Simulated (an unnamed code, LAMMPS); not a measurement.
# An extra electron or hole in glassy 62P2O5-33BaO-4SnO2 (mol %) (124 atoms), part 2 of 3

Does an extra electron or hole in glassy 62P2O5-33BaO-4SnO2 (mol %) (124 atoms) stay spread out, or do the atoms trap it?

unnamed code; Kohn-Sham DFT, r2SCAN, PAW (set soft_1), plane waves.

The cell: 30 P, 8 Ba, 1 Sn and 85 O. The quench rate of 50 K/ps is orders of magnitude faster than experiment. The starting topology of bonds comes from the classical model. Sampling is at Γ alone, for a cell whose shortest periodic width is 12 Å. Spin–orbit coupling is left out.

So far. Step 2 (Single point at the start): The r.m.s. force at the start is 1.5 eV/Å. Step 3 (Relaxation): The relaxation was stopped at its limit after 34 steps, 17.0 eV below its start, with a largest force component of 0.072 eV/Å.

### 4. Single point at the relaxed geometry

One more single point at the end of the walk gives the fuller output and checks the residual forces.

Contents of input.yaml:

```yaml
crystal:
  lattice:
    - [12.31526, 0.0, 0.0]
    - [0.0, 12.31526, 0.0]
    - [0.0, 0.0, 12.31526]
  atoms:
    - { symbol: P, position: [0.17557, 0.06023, 0.60246] }
    - { symbol: P, position: [0.04104, 0.98763, 0.1443] }
    - { symbol: P, position: [0.82292, 0.10044, 0.07223] }
    - { symbol: P, position: [0.11372, 0.27861, 0.86457] }
    - { symbol: P, position: [0.49062, 0.61685, 0.65301] }
    - { symbol: P, position: [0.4412, 0.52997, 0.00477] }
    [... 112 atom lines left out ...]
    - { symbol: O, position: [0.11712, 0.22357, 0.16421] }
    - { symbol: O, position: [0.43935, 0.73852, 0.20865] }
    - { symbol: O, position: [0.19797, 0.27893, 0.35179] }
    - { symbol: O, position: [0.3159, 0.11327, 0.05528] }
    - { symbol: O, position: [0.52868, 0.72602, 0.59505] }
    - { symbol: O, position: [0.29641, 0.04702, 0.5418] }
kpoints:
  mp_grid: { grid: [1, 1, 1] }
hamiltonian:
  xc: r2scan
  pseudopotentials: { kind: paw, paw: { folder: soft_1 } }
scf:
  occupations: { method: fixed }
output:
  forces: true
  stress: true
  populations: intrinsic
  dos:
    method: { smearing: { sigma: 0.15 } }
    de: 0.1
    projected: { site_lists: { Ba: [Ba], O: [O], P: [P], Sn: [Sn] } }
  eigenvalues: true
  write_density: true
  write_potential: true
  volumetric_format: npy
  elf: true
```

Command:

```
> dft run input.yaml --threads 4 --pin off --max-ram 15872MiB --backend cpu --events-out ev --progress --plain --runs-dir out
```

Numbers of over 12 decimals in the logs are rounded to 6 here.

The program printed:

```text
[...]
Crystal: 124 atoms, lattice volume = 1867.802 Å³
Basis set: ecut = 500 eV, 47401 PW (Γ), exchange–correlation on 360×360×360 points (64 copies of the dense FFT grid, shifted against one another)
Bands: 501, of which v1, the nominal top of the filled ones, is band 377 counted from 1 (376 counted from 0)
Symmetry: 1 space group operations
[...]
k-points: 1
[...]
SCF iter   1: F=—  HF=-124994.438192 eV  |F-HF|=—  |Δ(HF+E_count)|=         —  Δρ=1.01e-1  dr2=2.42e2  dr2_τ=2.18e1  ethr=3.10e-3  ⟨swp⟩=8.0  Hψ=2020  notcnv=0  defer=122
[...]
SCF iter  13: F=-124932.148886 eV  HF=-124932.148886 eV  |F-HF|=8.69e-8  |Δ(HF+E_count)|=   6.07e-7  Δρ=1.51e-6  dr2=4.57e-8  dr2_τ=4.21e-9  ethr=1.33e-11  ⟨swp⟩=33.0  Hψ=7358  notcnv=0
SCF 1 converged in 13 iterations: F = -124932.148886 eV  dr2 = 4.57e-8
[...]
WARN: The input density's exchange-correlation potential varies sharply where the density is thin. Do not read a vacuum level from v_tot or v_xc, or from such a field of the output density. On a cell that repeats whose density bears no net charge and no dipole along the vacuum's axis use v_es (v_loc + v_h of the components); [...]
SCF converged after 13 iterations
Free energy (F): -124932.148886 eV
[...]
Internal energy: -124932.148886 eV  (E = F + TS)
E sigma→0 (E₀):  -124932.148886 eV
Fermi energy:    3.416354 eV
[...]
--- Forces (eV/Å), atoms counted from 1 ---
  atom   1  P     -0.01144870    -0.00684208     0.00775390
  atom   2  P     -0.01225296    -0.04199404    -0.02411631
  atom   3  P      0.02710784     0.04726419    -0.01638294
  atom   4  P     -0.04112874    -0.00449853    -0.01251710
  atom   5  P     -0.01145852     0.00700574    -0.00837730
  atom   6  P     -0.04548151     0.02152469    -0.01115116
  atom   7  P      0.00077583    -0.01188057     0.02459374
  atom   8  P      0.00369483     0.03094866     0.05243254
  atom   9  P     -0.00610608     0.02816047     0.02331310
  atom  10  P     -0.01506758     0.00382449    -0.00006348
  atom  11  P     -0.03785581     0.05750733     0.02963729
  atom  12  P     -0.01776588     0.03100785     0.00526297
  atom  13  P     -0.01418564    -0.02964495     0.02343193
  atom  14  P     -0.01129702     0.01657168    -0.01156224
[...]
atom 123  O      0.02533379    -0.00809622     0.00207141
  atom 124  O     -0.01198449     0.00625249    -0.00064619
  max |Σ_I F_I| component: 1.40e-4 eV/Å
--- Stress (GPa, compression-positive) ---
       -3.476996       0.036591       0.112936
        0.036591      -0.500806       0.239605
        0.112936       0.239605      -0.947912
  P = ⅓ Tr σ = -1.6419 GPa (-16.419 kbar)
--- Band table (eV) ---
[...]
--- intrinsic populations: 124 sites ---
  site symbol       q [e]
     0      P      2.9329
     1      P      2.8257
     2      P      2.9242
[...]
123      O      6.9034
  spilling = 0.000000 (of n_electrons = 754.000000)
```

Elapsed: 2.4 min, on 4 threads of Arm Neoverse V1, shared host; peak memory 5.3 GiB; 9.4 min of CPU time.

The program notes that the exchange-correlation potential is rough where the density is thin.

The run gave:

* free energy: -124932.1489 eV
* free energy per atom: -1007.5173 eV/atom
* SCF cycles: 13
* pressure: -1.642 GPa
* r.m.s. force component: 0.01839 eV/Å
* longest force: 0.1029 eV/Å
* Fermi energy: 3.416 eV
* gap (highest filled to lowest empty level): 3.682 eV

Intrinsic-atomic-orbital charges by element and coordination:

| element | coordination | atoms | mean charge (e) | spread | least | most |
| --- | --- | --- | --- | --- | --- | --- |
| Ba | all | 8 | 1.82 | 0.0121 | 1.80 | 1.83 |
| Ba | 5 | 2 | 1.82 | 0.0076 | 1.82 | 1.83 |
| Ba | 6 | 3 | 1.82 | 0.0088 | 1.81 | 1.83 |
| Ba | 7 | 2 | 1.80 | 0.0032 | 1.80 | 1.81 |
| Ba | 8 | 1 | 1.80 | 0 | 1.80 | 1.80 |
| O | all | 85 | -0.951 | 0.0963 | -1.17 | -0.813 |
| O | 1 | 12 | -0.962 | 0.0225 | -0.997 | -0.920 |
| O | 2 | 54 | -0.916 | 0.0836 | -1.10 | -0.813 |
| O | 3 | 19 | -1.04 | 0.0972 | -1.17 | -0.872 |
| P | all | 30 | 2.14 | 0.0469 | 2.07 | 2.28 |
| P | 4 | 29 | 2.14 | 0.0476 | 2.07 | 2.28 |
| P | 5 | 1 | 2.13 | 0 | 2.13 | 2.13 |
| Sn | all | 1 | 1.98 | 0 | 1.98 | 1.98 |

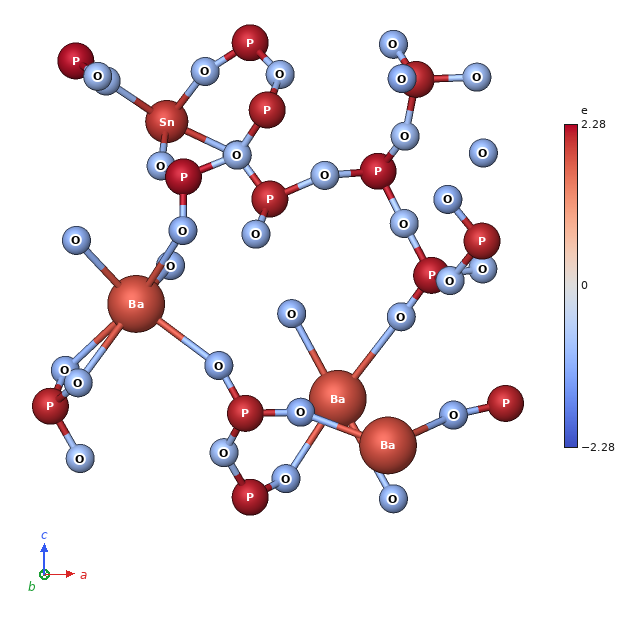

Atoms coloured by intrinsic-atomic-orbital charge. Drawn is a slice 4 Å thick, seen along the normal of the ac plane. Bonds to atoms that aren't drawn are left out.

States in the cell by windows of 1 eV, zero at the Fermi level; the larger projections on atomic orbitals stand beside the total:

| from (eV) | to (eV) | total | O p | P p | O s |
| --- | --- | --- | --- | --- | --- |
| -10 | -9 | 19.9 | 13.1 | 4.5 | 0.7 |
| -9 | -8 | 5.4 | 3.6 | 1.3 | 0.2 |
| -8 | -7 | 11.7 | 8.2 | 1.4 | 1.0 |
| -7 | -6 | 40.9 | 29.4 | 4.0 | 4.9 |
| -6 | -5 | 60.6 | 47.5 | 5.1 | 5.1 |
| -5 | -4 | 64.8 | 54.6 | 3.8 | 3.7 |
| -4 | -3 | 66.4 | 59.3 | 2.6 | 2.2 |
| -3 | -2 | 85.3 | 78.4 | 2.8 | 1.2 |
| -2 | -1 | 72.1 | 67.9 | 1.8 | 0.5 |
| -1 | 0 | 34.8 | 33.3 | 0.6 | 0.1 |
| 0 | 1 | 1.4 | 1.3 | 0.0 | 0.0 |
| 1 | 3 | 0.0 | 0.0 | 0.0 | 0.0 |
| 3 | 4 | 2.0 | 0.3 | 0.1 | 0.3 |
| 4 | 5 | 3.7 | 0.5 | 0.6 | 0.5 |

With fixed occupations the program's Fermi level is the highest filled level; weight inside the gap is the broadening of levels at its edges.

Between -26 and -10 eV lie 275 more states.

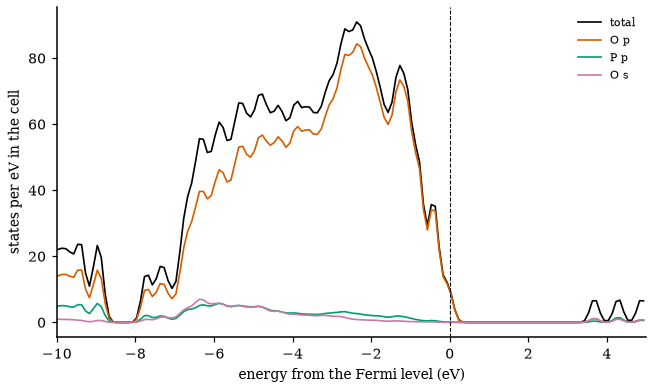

Total and projected density of states, with the broadening of the input.

The levels nearest the highest filled one (over half full), pooled over k-points and spins:

| level less the highest filled one (eV) | occupation |
| --- | --- |
| -0.429 | 2 |
| -0.396 | 2 |
| -0.384 | 2 |
| -0.331 | 2 |
| -0.150 | 2 |
| 0 | 2 |
| 3.68 | 0 |
| 4.29 | 0 |
| 4.88 | 0 |
| 5.32 | 0 |
| 5.37 | 0 |
| 5.43 | 0 |

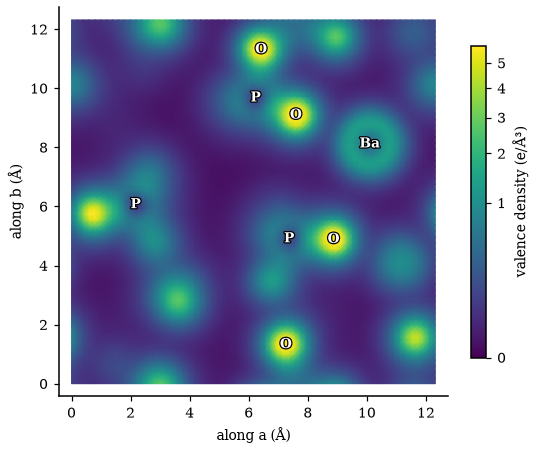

Valence density in the ab plane at fractional z = 0.211, with atoms of P and Ba and O within 0.2 Å of it. It is the smooth field of the valence electrons, not physical close to the nuclei. The map starts off the cell's origin, so that atoms lie inside it. The colour scale is stretched toward low values.

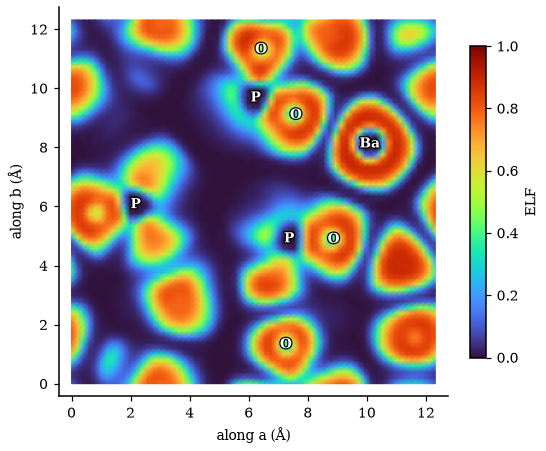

ELF in the ab plane at fractional z = 0.211, with atoms of P and Ba and O within 0.2 Å of it. It is the smooth field of the valence electrons, not physical close to the nuclei. The map starts off the cell's origin, so that atoms lie inside it.

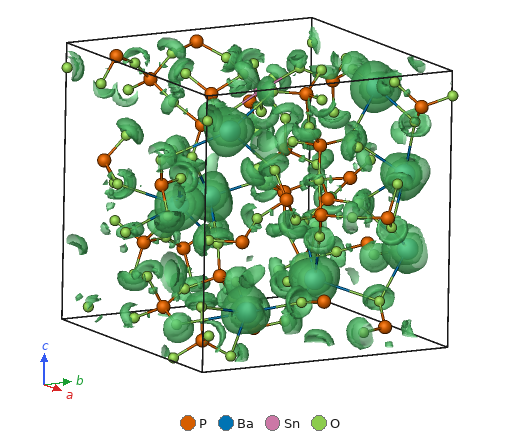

Surface of ELF = 0.83. Bonds to atoms that aren't drawn are left out.

The highest filled and lowest empty levels differ by 3.68 eV (at Γ alone); a semilocal functional tends to put such gaps too low. In a disordered cell it changes from sample to sample, and tail or defect levels can set it. Mean intrinsic-atomic-orbital charges: Ba +1.82, O -0.95, P +2.14, Sn +1.98 e.

### 5. An extra electron, atoms held

The electron count changes by one with the atoms held: a vertical process, on a uniform background, with spin and a narrow Fermi–Dirac smearing. Its energy against the neutral cell hangs on the program's zero of potential.

Contents of input.yaml:

```yaml
crystal:
  lattice:
    - [12.31526, 0.0, 0.0]
    - [0.0, 12.31526, 0.0]
    - [0.0, 0.0, 12.31526]
  atoms:
    [... the 124 atom lines of step 4 ...]
total_charge: -1
kpoints:
  mp_grid: { grid: [1, 1, 1] }
hamiltonian:
  xc: r2scan
  pseudopotentials: { kind: paw, paw: { folder: soft_1 } }
scf:
  occupations: { method: fermi_dirac, width: 0.01 }
  lower_state_search: "off"
output:
  forces: true
  stress: true
  populations: true
  dos:
    method: { smearing: { sigma: 0.1 } }
    de: 0.1
    projected: { site_lists: { Ba: [Ba], O: [O], P: [P], Sn: [Sn] } }
  eigenvalues: true
  write_density: true
  write_potential: true
  volumetric_format: npy
magnetization:
  spin_polarized: true
  initial_magnetization: 1
```

The program printed:

```text
[...]
Crystal: 124 atoms, lattice volume = 1867.802 Å³
Basis set: ecut = 500 eV, 47401 PW (Γ), exchange–correlation on 360×360×360 points (64 copies of the dense FFT grid, shifted against one another)
Bands: 502, of which v1, the nominal top of the filled ones, is band 378 counted from 1 (377 counted from 0)
Symmetry: 1 space group operations
[...]
k-points: 1
[...]
Starting moments: Σ|m| = 1 μB on 124 of 124 sites
[...]
SCF iter   1: F=-124813.902089 eV  HF=-124988.164554 eV  |F-HF|=1.74e2  |Δ(HF+E_count)|=         —  Δρ=4.96e-2 (↑4.94e-2 ↓4.96e-2)  dr2=2.50e2  dr2_τ=5.32e0  dr2_m=9.39e-2  M=1.000 μB ∫|m|=1.067 μB  β_m=1.00  ethr=3.10e-3  ⟨swp⟩=13.0  Hψ=6787  notcnv=0  defer=178
[...]
spin=Collinear: Resta preconditioning applied to the charge; magnetization (m = ρ↑ − ρ↓) channel mixes plain (no charge-response kernel on spin).
SCF iter   2: F=-124884.338107 eV  HF=-124945.565998 eV  |F-HF|=6.12e1  |Δ(HF+E_count)|=         —  Δρ=2.79e-2 (↑2.79e-2 ↓2.79e-2)  dr2=9.66e1  dr2_τ=6.06e-1  dr2_m=1.23e-2  M=1.000 μB ∫|m|=1.071 μB  β_m=0.30  ethr=3.10e-3  ⟨swp⟩=3.0  Hψ=1917  notcnv=0  defer=238
[...]
SCF iter   9: F=-124924.806206 eV  HF=-124924.791297 eV  |F-HF|=1.49e-2  |Δ(HF+E_count)|=   3.18e-2  Δρ=7.24e-4 (↑6.81e-4 ↓7.24e-4)  dr2=1.47e-2  dr2_τ=3.01e-4  dr2_m=6.42e-3  M=0.996 μB ∫|m|=1.076 μB  β_m=0.95  ethr=8.36e-6  ⟨swp⟩=8.0  Hψ=1613  notcnv=0  defer=232
[...]
spin-set hold released at iteration 9 (site moments contracting): the magnetisation degrees of freedom join the quasi-Newton model from the next iteration; the mixer history was flushed
SCF iter  10: F=-124924.815262 eV  HF=-124924.814086 eV  |F-HF|=1.18e-3  |Δ(HF+E_count)|=   2.28e-2  Δρ=3.93e-4 (↑3.93e-4 ↓2.80e-4)  dr2=9.99e-3  dr2_τ=7.35e-5  dr2_m=8.04e-4  M=1.000 μB ∫|m|=1.105 μB  β_m=1.20  ethr=1.95e-6  ⟨swp⟩=6.5  Hψ=1619  notcnv=0  defer=232  κ⁻¹=1.0e0(r=1)
SCF iter  11: F=-124924.815926 eV  HF=-124924.817651 eV  |F-HF|=1.73e-3  |Δ(HF+E_count)|=   3.56e-3  Δρ=2.88e-4 (↑2.88e-4 ↓1.92e-4)  dr2=9.32e-3  dr2_τ=3.03e-5  dr2_m=8.78e-5  M=1.000 μB ∫|m|=1.121 μB  β_m=1.20  ethr=1.32e-6  ⟨swp⟩=5.5  Hψ=1598  notcnv=0  defer=232  κ⁻¹=4.8e-2(r=2)
[...]
SCF iter  23: F=-124924.821017 eV  HF=-124924.821017 eV  |F-HF|=8.88e-8  |Δ(HF+E_count)|=   2.95e-7  Δρ=9.75e-7 (↑9.75e-7 ↓8.32e-7)  dr2=1.01e-7  dr2_τ=6.60e-10  dr2_m=2.10e-9  M=1.000 μB ∫|m|=1.125 μB  β_m=1.20  ethr=6.62e-11  ⟨swp⟩=3.5  Hψ=1606  notcnv=0  defer=232  κ⁻¹=2.6e-5(r=8)
SCF iter  24: F=-124924.821017 eV  HF=-124924.821017 eV  |F-HF|=5.35e-8  |Δ(HF+E_count)|=   1.24e-8  Δρ=4.45e-7 (↑4.45e-7 ↓4.43e-7)  dr2=2.34e-8  dr2_τ=1.59e-10  dr2_m=2.69e-10  M=1.000 μB ∫|m|=1.125 μB  ethr=1.32e-11  ⟨swp⟩=40.5  Hψ=13500  notcnv=0
SCF 1 converged in 24 iterations: F = -124924.821017 eV  dr2 = 2.34e-8
[...]
this state was not tested for a lower state beside it, because the mixer in use, unlike msr1, does not test its closes by its own steps (another_mixer; see scf.mixing.algorithm and scf.lower_state_search)
SCF converged after 24 iterations
Magnetization: 1.0000 μB (378.0000 up, 377.0000 down)
Absolute magnetization: 1.1202 μB (∫|ρ↑−ρ↓|, with the PAW one-centre terms)
[...]
Per-site moments (μB) at R_I (Å): [(0.000735542, 0.602401), (0.00068004, 0.600355), (0.000172329, 0.618067), (0.00369349, 0.598674), (0.00357663, 0.601504), [...]
Free energy (F): -124924.821017 eV
[...]
Internal energy: -124924.821015 eV  (E = F + TS)
E sigma→0 (E₀):  -124924.821016 eV
Entropy (-TS):   -0.000002 eV (-0.000 meV/atom)
Fermi energy:    7.544126 eV
[...]
Σ components = -124924.821017   (vs F -124924.821017, Δ=0.00e0)
--- Forces (eV/Å), atoms counted from 1 ---
  atom   1  P      0.35190218    -0.12678811     0.00377788
  atom   2  P      0.19091204    -0.06369890    -0.11761208
  atom   3  P      0.03863123     0.02584340    -0.04507780
  atom   4  P      0.12155309     0.16443424     0.02674961
[...]
atom 124  O     -0.38298399     0.49486417     0.02061661
  max |Σ_I F_I| component: 1.18e-4 eV/Å
--- Stress (GPa, compression-positive) ---
       -2.656443       0.001887       0.238851
        0.001888       0.343207       0.276169
        0.238852       0.276169      -0.281778
  P = ⅓ Tr σ = -0.8650 GPa (-8.650 kbar)
--- Band table (eV) ---
[...]
--- Löwdin populations: 124 sites ---
  site symbol       q [e]    m [muB]
     0      P      2.8976     0.0027
     1      P      2.7896     0.0029
     2      P      2.8895     0.0003
[...]
123      O      6.7836     0.0059
  spilling = 0.016882 (of n_electrons = 755.000000)
```

Wall time 8.1 min (4 threads); peak memory 7.9 GiB.

The program notes that the stability of the SCF solution was not settled.

An extra electron, atoms held: the energy stands 7.33 eV above that of the reference, with a moment of 1.00 μB.

The levels nearest the highest filled one (over half full), pooled over k-points and spins:

| level less the highest filled one (eV) | occupation |
| --- | --- |
| -4.13 | 1 |
| -3.71 | 1 |
| -3.69 | 1 |
| 0 | 1 |
| 0.231 | 0 |
| 0.320 | 0 |
| 0.699 | 0 |
| 0.779 | 0 |

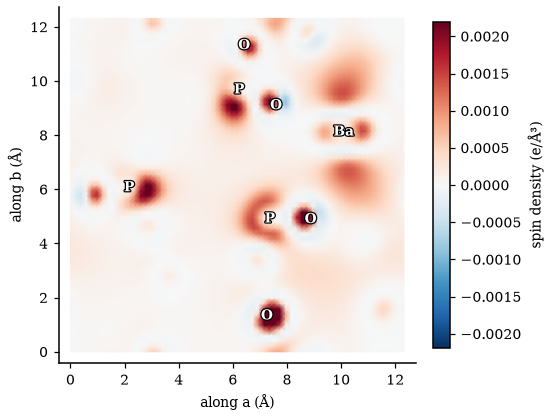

Spin density in the ab plane at fractional z = 0.211, with atoms of P and Ba and O within 0.2 Å of it. The map starts off the cell's origin, so that atoms lie inside it.

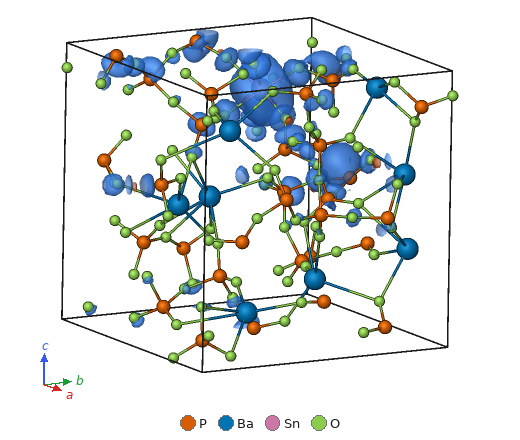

Surfaces of spin density = ±0.0065 e/Å³, which hold about 50 % of the integral of its size. The two colours are the two signs. Bonds to atoms that aren't drawn are left out.

(Continued in part 3 of 3.)

[Logs are printed without paths, hosts, clocks, repeated set-up lines and the standing remarks that a program may print on its own settings, such as how far it seeks lower states.]

[Hosts, paths, dates, database ids (printed as entryN), source tags and the programs' standing remarks are cut or masked in the printed files.]
